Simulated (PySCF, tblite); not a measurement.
# Ge2H11NSi2: geometry, infrared bands and NMR shifts

Wanted: the infrared bands and NMR shifts of Ge2H11NSi2 (`[GeH3][NH][SiH2][SiH2][GeH3]`), by calculation.

Programs: tblite 0.8.0 and PySCF 2.14.0, with density-fitted response routines of our own. Each step states its level of theory. These are calculated values for one molecule in the gas phase, unless marked as measured. Atoms count from 0, in the outputs and in this text.

**1. The molecule as given**

16 atoms, charge 0, multiplicity 1; geometry from: force field or distance geometry start.

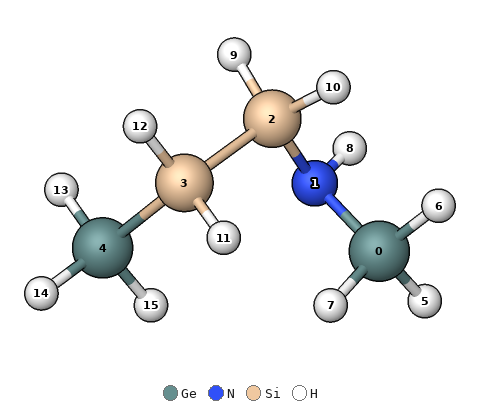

The starting geometry (germanium teal, nitrogen blue, silicon light orange, hydrogen white), atoms numbered; sticks join atoms by distance.

**2. Relaxing the molecule with GFN2-xTB**

The job: settings as JSON, then the geometry in Å.

```
{"job": {"kind": "relax", "xc": "GFN2-xTB", "basis": "xTB"}, "charge": 0, "multiplicity": 1}
Ge    -2.215800    -0.194900    -0.908000
N     -0.881800    -1.378400    -0.417600
Si    -0.291400    -0.907300     1.223100
Si     0.908600     0.977800     1.078300
Ge     2.462600     0.734100    -0.600300
H     -2.868600    -0.672100    -2.237700
H     -3.315000    -0.136000     0.189200
H     -1.615600     1.225000    -1.114100
H     -1.324900    -2.321000    -0.300200
H      0.552200    -1.973200     1.758400
H     -1.442300    -0.707900     2.128200
H      0.020900     2.100600     0.782100
H      1.589400     1.211000     2.375500
H      3.396800    -0.463700    -0.290300
H      3.300100     2.042100    -0.721600
H      1.717300     0.473000    -1.929600
```

On the command line:

```console
$ OMP_NUM_THREADS=1 python probes_run.py task.json out
```

The driver reads the jobs from task.json and runs them one after another.

The program printed:

```text
step      E/eV     max force
  0    -430.66346    1.657
  1    -430.77122    1.008
  2    -430.87732    0.909
  3    -430.93204    0.952
  4    -431.00119    0.445
  5    -431.02419    0.425
  6    -431.06962    0.612
  7    -431.09891    0.712
  8    -431.13399    0.551
  9    -431.15020    0.384
 10    -431.16070    0.290
 11    -431.16826    0.242
 12    -431.17563    0.272
 13    -431.18170    0.226
 14    -431.18682    0.220
 15    -431.19118    0.208
 16    -431.19487    0.140
 17    -431.19765    0.135
 18    -431.19953    0.131
 19    -431.20105    0.129
 20    -431.20295    0.158
 21    -431.20569    0.157
 22    -431.20906    0.149
 23    -431.21196    0.150
 24    -431.21369    0.092
 25    -431.21456    0.067
 26    -431.21518    0.075
 27    -431.21597    0.106
 28    -431.21685    0.105
 29    -431.21763    0.085
 30    -431.21825    0.083
 31    -431.21884    0.095
 32    -431.21941    0.087
 33    -431.21984    0.053
 34    -431.22012    0.051
 35    -431.22038    0.048
 36    -431.22077    0.068
 37    -431.22130    0.071
 38    -431.22177    0.055
 39    -431.22203    0.036
 40    -431.22220    0.034
 41    -431.22247    0.053
 42    -431.22297    0.078
 43    -431.22373    0.100
 44    -431.22443    0.076
 45    -431.22479    0.038
 46    -431.22496    0.038
 47    -431.22514    0.045
 48    -431.22550    0.061
 49    -431.22603    0.077
 50    -431.22655    0.060
 51    -431.22684    0.027
 52    -431.22697    0.025
 53    -431.22707    0.024
 54    -431.22723    0.033
 55    -431.22747    0.048
 56    -431.22774    0.053
 57    -431.22796    0.044
 58    -431.22812    0.032
 59    -431.22823    0.035
 60    -431.22835    0.045
 61    -431.22854    0.057
 62    -431.22879    0.053
 63    -431.22904    0.043
 64    -431.22924    0.032
 65    -431.22939    0.030
 66    -431.22954    0.042
 67    -431.22976    0.042
 68    -431.23005    0.051
 69    -431.23032    0.036
 70    -431.23051    0.029
 71    -431.23065    0.027
 72    -431.23086    0.036
 73    -431.23128    0.062
 74    -431.23189    0.077
 75    -431.23245    0.060
 76    -431.23274    0.028
 77    -431.23285    0.029
 78    -431.23293    0.028
 79    -431.23306    0.032
 80    -431.23330    0.040
 81    -431.23357    0.031
 82    -431.23375    0.066
 83    -431.23389    0.028
 84    -431.23403    0.030
 85    -431.23417    0.039
 86    -431.23436    0.062
 87    -431.23470    0.077
 88    -431.23509    0.064
 89    -431.23541    0.040
 90    -431.23558    0.027
 91    -431.23568    0.025
 92    -431.23580    0.034
 93    -431.23604    0.043
 94    -431.23635    0.052
 95    -431.23661    0.042
 96    -431.23674    0.021
 97    -431.23682    0.022
 98    -431.23692    0.026
 99    -431.23709    0.027
100    -431.23735    0.038
101    -431.23768    0.040
102    -431.23799    0.036
103    -431.23821    0.037
104    -431.23837    0.026
105    -431.23849    0.025
106    -431.23863    0.026
107    -431.23881    0.039
108    -431.23908    0.045
109    -431.23937    0.040
110    -431.23959    0.037
111    -431.23969    0.020
112    -431.23975    0.016
113    -431.23981    0.021
114    -431.23990    0.031
115    -431.24003    0.042
116    -431.24017    0.042
117    -431.24027    0.025
118    -431.24030    0.008
```

Relaxation path: (not every step is listed)

```tsv
step	energy from step 0 (eV)	largest force (eV/Å)
0	0.0000	1.6566
1	-0.1078	1.0084
2	-0.2139	0.9091
3	-0.2686	0.9523
4	-0.3377	0.4450
5	-0.3607	0.4250
6	-0.4062	0.6121
7	-0.4355	0.7117
8	-0.4705	0.5513
18	-0.5361	0.1314
28	-0.5534	0.1050
38	-0.5583	0.0549
48	-0.5620	0.0614
58	-0.5647	0.0316
68	-0.5666	0.0515
78	-0.5695	0.0283
88	-0.5716	0.0643
98	-0.5735	0.0261
108	-0.5756	0.0454
113	-0.5763	0.0213
114	-0.5764	0.0311
115	-0.5766	0.0416
116	-0.5767	0.0416
117	-0.5768	0.0250
118	-0.5768	0.0085
```

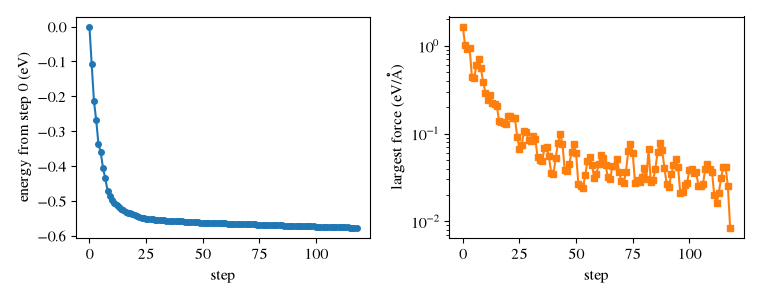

Energy and largest force along the relaxation.

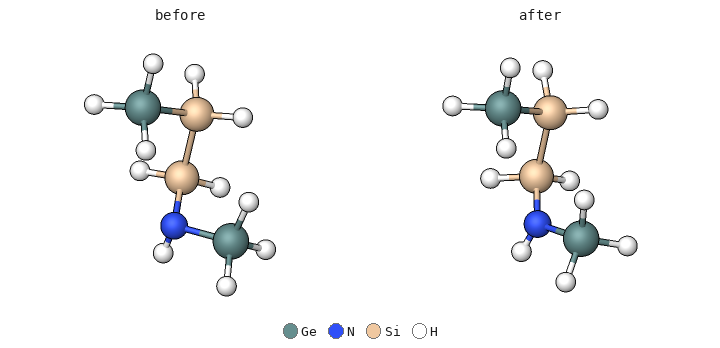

Before and after, at one scale.

Close pairs (by a distance rule), those that changed most:

```tsv
bond	before (Å)	after (Å)	change (Å)
Si2–Si3	2.239	2.313	+0.074
N1–Si2	1.806	1.739	-0.068
Ge0–H7	1.555	1.494	-0.061
Ge0–H5	1.556	1.497	-0.060
Ge4–H14	1.558	1.506	-0.052
Ge0–H6	1.554	1.506	-0.049
Ge4–H13	1.550	1.503	-0.047
Ge4–H15	1.546	1.503	-0.044
```

The next job starts from the end point, and lists it.

**3. Infrared spectrum with GFN2-xTB**

The job: settings as JSON, then the geometry in Å.

```
{"job": {"kind": "ir", "xc": "GFN2-xTB", "basis": "xTB"}, "charge": 0, "multiplicity": 1}
Ge    -2.097637    -0.170868    -1.056815
N     -1.151552    -1.336118    -0.038689
Si    -0.369523    -1.012657     1.479984
Si     0.883394     0.912714     1.206968
Ge     2.294540     0.863899    -0.662985
H     -2.530654    -0.921489    -2.276958
H     -3.308104     0.360784    -0.336442
H     -1.194305     0.968684    -1.401216
H     -1.454481    -2.292438    -0.146350
H      0.403138    -2.239270     1.730173
H     -1.352635    -0.906178     2.576977
H      0.065905     2.133545     1.108343
H      1.735268     1.130358     2.386210
H      3.315995    -0.238978    -0.660867
H      3.140808     2.085481    -0.905264
H      1.612244     0.671474    -1.987809
```

The program printed:

```text
mode    cm-1     km/mol
  1      19.0      0.10
  2      26.3      0.05
  3      49.8      0.04
  4      64.4      0.25
  5     103.0      0.24
  6     114.6      0.64
  7     203.5      5.78
  8     318.1     52.31
  9     325.8      8.01
 10     357.2     18.65
 11     380.8     22.69
 12     390.3     33.19
 13     434.4     22.86
 14     463.2     18.58
 15     511.5     72.71
 16     542.7     32.46
 17     573.4     15.86
 18     578.9     10.55
 19     611.7    436.76
 20     627.9    489.78
 21     732.6    440.19
 22     771.9    424.96
 23     792.5    345.92
 24     810.7    212.88
 25     818.3    304.06
 26     841.2    163.93
 27     846.0    115.10
 28     895.6    105.55
 29     896.0    130.15
 30     907.6    168.87
 31    1154.7    121.20
 32    1904.4    247.83
 33    1929.0    198.93
 34    1991.8    519.92
 35    2002.1    440.79
 36    2012.7    397.81
 37    2059.4    445.95
 38    2111.1    414.85
 39    2156.1    125.69
 40    2174.8    269.23
 41    2178.2    627.90
 42    3430.8      1.90
```

The strongest bands and the atoms that carry them (share of the mass-weighted mode):

```tsv
cm⁻¹	km/mol	atoms
612	436.8	H10 50 %, H12 12 %
628	489.8	H12 27 %, H11 24 %, N1 11 %
733	440.2	H9 35 %, H10 19 %, Si2 15 %, N1 12 %
772	425.0	H5 31 %, H7 30 %, H6 19 %
1992	519.9	H14 53 %, H13 24 %, H15 20 %
2002	440.8	H13 42 %, H15 38 %
2059	445.9	H7 59 %, H5 38 %
2178	627.9	H9 46 %, H12 42 %
```

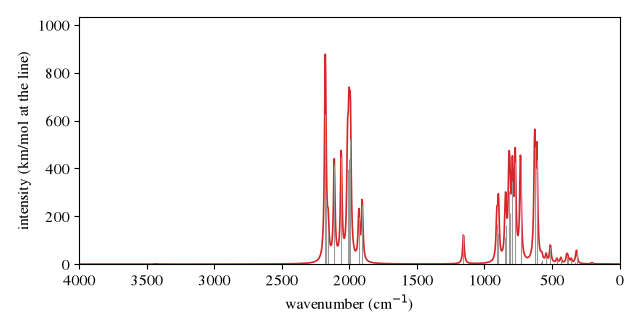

The infrared spectrum from these modes, unscaled. Lines are broadened to a width of 14 cm⁻¹ (Lorentzian).

**4. NMR shieldings: PBE0/pcSseg-1**

Settings changed since step 3:

```diff
@@ -1,2 +1,2 @@
-{"job": {"kind": "ir", "xc": "GFN2-xTB", "basis": "xTB"}, "charge": 0, "multiplicity": 1}
+{"job": {"kind": "nmr", "xc": "PBE0", "basis": "pcSseg-1"}, "charge": 0, "multiplicity": 1}
 Ge    -2.097637    -0.170868    -1.056815
```

With the program's defaults for keys left out, this is: GIAO PBE0/pcSseg-1 NMR shielding, non-relativistic, gas phase.

The program printed:

```text
coarse grid: 59968 points
cycle   1  E = -4792.9534461083  dE = -1.217e+00  |g| = 1.235e+00  |ddm| = 3.762e+00
cycle   2  E = -4792.8691447834  dE =  8.430e-02  |g| = 1.310e+00  |ddm| = 1.343e+00
cycle   3  E = -4793.0490929096  dE = -1.799e-01  |g| = 2.256e-01  |ddm| = 1.017e+00
cycle   4  E = -4793.0590242056  dE = -9.931e-03  |g| = 8.053e-02  |ddm| = 2.578e-01
cycle   5  E = -4793.0600676773  dE = -1.043e-03  |g| = 7.517e-03  |ddm| = 7.038e-02
cycle   6  E = -4793.0600784594  dE = -1.078e-05  |g| = 1.924e-03  |ddm| = 1.037e-02
cycle   7  E = -4793.0600794361  dE = -9.767e-07  |g| = 5.822e-04  |ddm| = 3.042e-03
final grid: 120016 points
cycle   8  E = -4793.0600443105  dE = -6.082e-08  |g| = 6.230e-04  |ddm| = 2.220e-03
cycle   9  E = -4793.0600443042  dE =  6.302e-09  |g| = 7.122e-04  |ddm| = 8.503e-04
cycle  10  E = -4793.0600443533  dE = -4.913e-08  |g| = 3.278e-05  |ddm| = 4.254e-04
cycle  11  E = -4793.0600443536  dE = -2.346e-10  |g| = 9.622e-06  |ddm| = 4.405e-05
converged SCF energy = -4793.0600443536

GIAO shielding tensors (ppm)
atom      isotropic    diamagn.    paramagn.     s11        s22        s33       span
  0 Ge    1473.446    2756.507   -1283.061   1338.505   1432.555   1649.278    310.773
  1 N      282.278     324.740     -42.462    249.898    267.561    329.375     79.477
  2 Si     391.113     879.718    -488.605    335.804    369.610    467.926    132.122
  3 Si     475.591     881.173    -405.582    458.760    473.768    494.243     35.482
  4 Ge    1701.640    2757.350   -1055.710   1670.330   1688.216   1746.374     76.044
  5 H       27.327      28.940      -1.613     20.569     22.179     39.233     18.664
  6 H       27.143      28.822      -1.679     20.226     22.123     39.080     18.853
  7 H       27.364      30.672      -3.308     19.511     25.311     37.270     17.758
  8 H       32.517      31.524       0.993     21.103     29.548     46.900     25.797
  9 H       26.463      29.462      -2.998     23.102     24.494     31.794      8.692
 10 H       26.348      28.763      -2.415     21.928     24.644     32.472     10.545
 11 H       27.914      29.682      -1.768     24.628     25.703     33.410      8.782
 12 H       28.360      29.041      -0.681     23.975     25.927     35.176     11.201
 13 H       28.515      29.716      -1.201     21.745     22.933     40.867     19.123
 14 H       28.365      29.011      -0.646     21.682     22.204     41.209     19.528
 15 H       28.414      30.390      -1.975     21.005     24.655     39.583     18.578
```

It took 43 s on 1 thread of Arm Neoverse V1, shared host; peak memory 1 GiB.

The references, computed at this level on geometries of the same kind, shield at (ppm): ¹H TMS 31.72, ²⁹Si TMS 349.2, ¹⁵N NH3 267.7, ⁷³Ge GeMe4 1331. Their shielding less the atom's gives the shift. The references are single molecules in the gas phase, so shifts against H2O, NH3, PH3, H3PO4 or CFCl3 are not on the usual liquid scales and can be off by tens of ppm. Atoms listed in one row are averaged.

```tsv
atoms	environment	σ (ppm)	δ (ppm)
H9, H10	hydrogen on a silicon bonded to N, Si	26.41	5.31
H5, H6, H7	hydrogen on a germanium bonded to N	27.28	4.44
H11, H12	hydrogen on a silicon bonded to Ge, Si	28.14	3.58
H13, H14, H15	hydrogen on a germanium bonded to Si	28.43	3.29
H8	hydrogen on a nitrogen bonded to Ge, Si	32.52	-0.80
Ge0	germanium bonded to N, 3 H	1473	-142
Ge4	germanium bonded to Si, 3 H	1702	-371
N1	nitrogen bonded to Ge, Si, H	282.3	-14.5
Si2	silicon bonded to N, Si, 2 H	391.1	-42.0
Si3	silicon bonded to Ge, Si, 2 H	475.6	-126.4
```

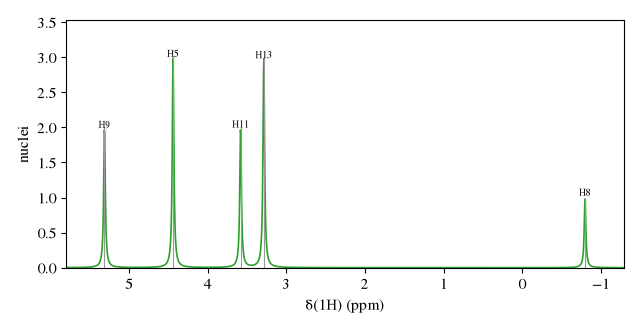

¹H lines at the computed shifts, without couplings. Lines are broadened to a width of 0.02 ppm (Lorentzian).

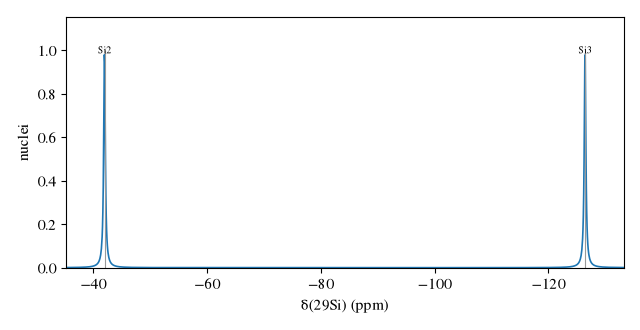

²⁹Si lines at the computed shifts, without couplings. Lines are broadened to a width of 0.34 ppm (Lorentzian).

The run also stored atomic charges by several schemes (e):

```tsv
atoms	Mulliken	IAO	Hirshfeld	ESP fit
Ge0	0.44	0.62	0.35	0.39
N1	-0.88	-0.90	-0.34	-0.76
Si2	0.54	0.62	0.28	0.44
Si3	0.07	0.13	0.15	0.06
Ge4	-0.13	0.19	0.19	0.13
```

Mulliken charges:

Ge0 0.44; N1 -0.88; Si2 0.54; Si3 0.07; Ge4 -0.13; H5 -0.01; H6 -0.03; H7 -0.02; H8 0.22; H9 -0.08; H10 -0.08; H11 -0.02; H12 -0.02; H13 0.00; H14 0.01; H15 0.00

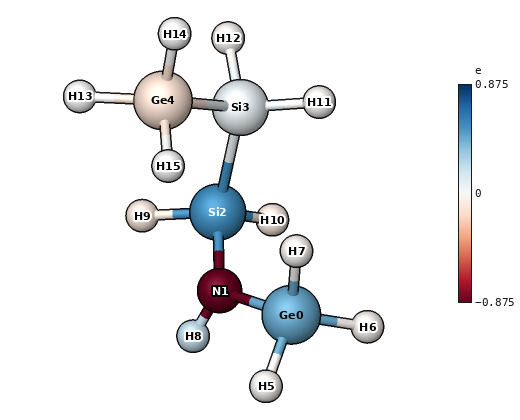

Mulliken charges, as colours on the atoms.

Mayer bond orders: Ge0–N1 0.87, N1–Si2 0.97, Si2–Si3 0.88, Si3–Ge4 0.89.

**5. Summary of results**

| quantity | value |
| --- | --- |
| strongest single infrared mode (GFN2-xTB) | 2178 cm⁻¹, 628 km/mol |
| zero-point energy (GFN2-xTB) | 57.3 kcal/mol |
| ¹H shifts against TMS (PBE0/pcSseg-1, means over atoms taken as alike) | 5.31, 4.44, 3.58, 3.29, -0.80 ppm |
| ⁷³Ge shifts against GeMe4 (PBE0/pcSseg-1) | -142, -371 ppm |
| ¹⁵N shifts against NH3 (PBE0/pcSseg-1) | -14.5 ppm |
| ²⁹Si shifts against TMS (PBE0/pcSseg-1) | -42.0, -126.4 ppm |

**Reading.** Over 118 steps the energy fell by 0.577 eV; of the close pairs, Si2–Si3 changed most, 2.239 to 2.313 Å. No mode is imaginary among the 42: a minimum at this level. Unscaled tight-binding wavenumbers are off by several per cent, some by more. Its intensities can rank the bands wrongly. At PBE0/pcSseg-1: The widest tensor belongs to Ge0: span 311 ppm, with a paramagnetic part of -1283 ppm. Spin-orbit coupling is left out, which matters for shieldings and couplings at and beside the heavy atoms.
